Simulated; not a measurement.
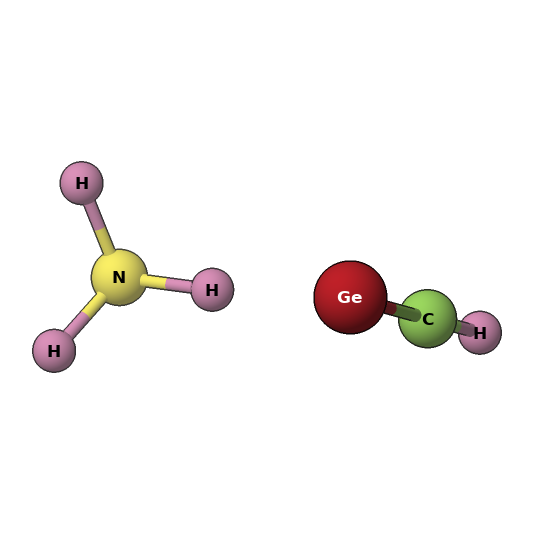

Charge −1, singlet. The geometry was computed by an optimisation with PBE0-D4/def2-TZVPD. No frequency run is at hand to confirm it as a minimum.

Q: Which formula does it have?

A: CH₄GeN⁻, 7 atoms: 1 carbon, 4 hydrogen, 1 germanium and 1 nitrogen. Judged by distances it falls into 2 fragments: NH3, CHGe.

Q: Which point group does it belong to?

A: Cs.

Time and hardware: the PBE0-D4/def2-TZVPD run behind this (7 atoms in its input) took 3 min of wall time on 2 threads of Arm Neoverse V2. The host was shared, so the time is rough. The program was a development build.
